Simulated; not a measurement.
# C3H3GaS: what the fields show

```xyz
8

C    -1.7185    0.3856   -0.6264
C    -1.0131   -0.2383    0.1396
C    -0.1732   -1.1235    0.9411
Ga   -1.2791   -2.1889   -1.8487
S     0.0519   -2.7510    0.0751
H    -2.3348    1.0079   -1.2357
H    -0.6307   -1.2991    1.9201
H     0.8082   -0.6684    1.1089
```

Geometry: B3LYP/6-31G*.

Theory: isolated molecule in a Gaussian basis; Kohn-Sham density functional theory, functional PBE0.

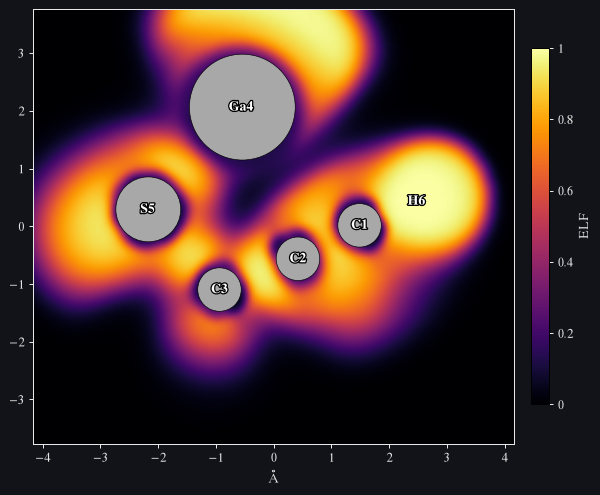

Figure 1. Electron localisation function on the plane of atoms C2, C3 and S5. Grey discs cover the atomic cores.

Read the bonding off the picture.

- Atoms in the plane: C, Ga, S and H.
- C–C (1.21 Å): the ELF peaks at about 0.80 between the atoms; a multiple bond.
- C–S (1.86 Å): the ELF peaks at about 0.90 between the atoms, as expected for a shared electron pair.
- Ga–S (2.41 Å): the ELF peaks at about 0.90 in the valence shell of S, 0.9 Å from its nucleus, and is about 0.70 at the midpoint.
- C–H (1.07 Å): the ELF climbs to about 1 towards the hydrogen, as it does in any bond to H; a covalent bond by its length.
- The ELF also peaks beside S5, away from the bonds: lone-pair regions.

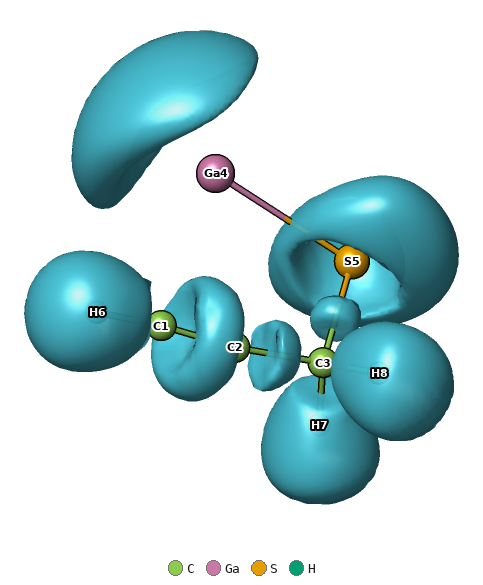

Figure 2. Isosurface of the ELF at 0.8 (cyan), seen at a tilt. Only the valence region is drawn (cores and ρ < 0.01 e/Å³ removed).

Describe the localisation domains.

The surface consists of two regions between bonded C–C atoms (shared pairs), one region between bonded C–S atoms (shared pairs), three regions around hydrogen nuclei, one lobe on Ga, pointing away from the bonds (lone pairs) and one region wrapped around S (its valence shell).

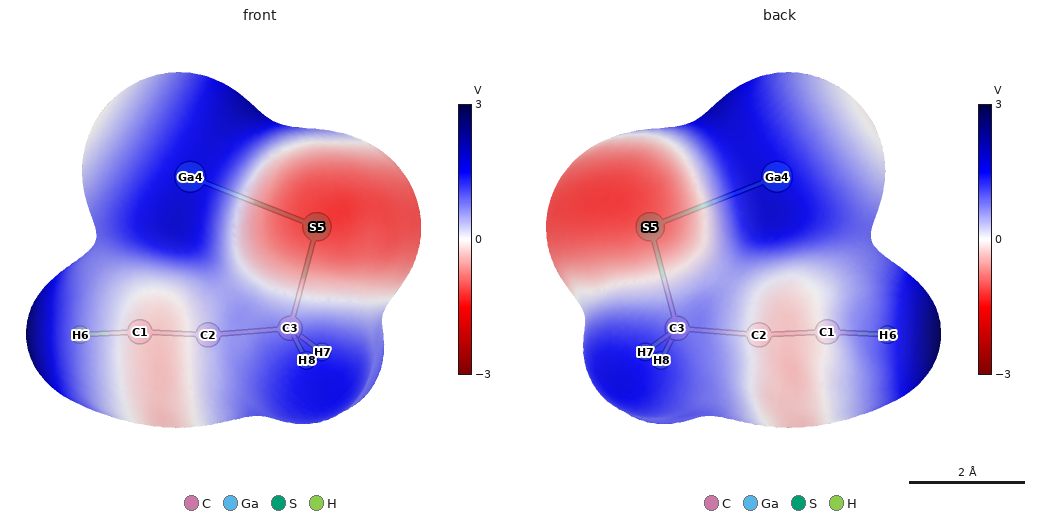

Figure 3. The electrostatic potential painted on the density surface at 0.004 e/bohr³, seen from the front and from behind; the colour scale runs from red (negative) to blue (positive).

Which sites attract a positive test charge, and which a negative one?

A positive charge is drawn to the negative regions and a negative charge to the positive ones. The most negative region (about −1.2 V) lies over S5, the most positive (about +2.7 V) over H6.

Run time: the run behind this (8 atoms in its input) took 11 s on 2 threads of Arm Neoverse V2. Launch command: `dft run input.yaml --threads 2 --pin off --max-ram 4350MiB --events-out events.jsonl --progress --plain --runs-dir runs`. The host was shared, and the program was a development build.
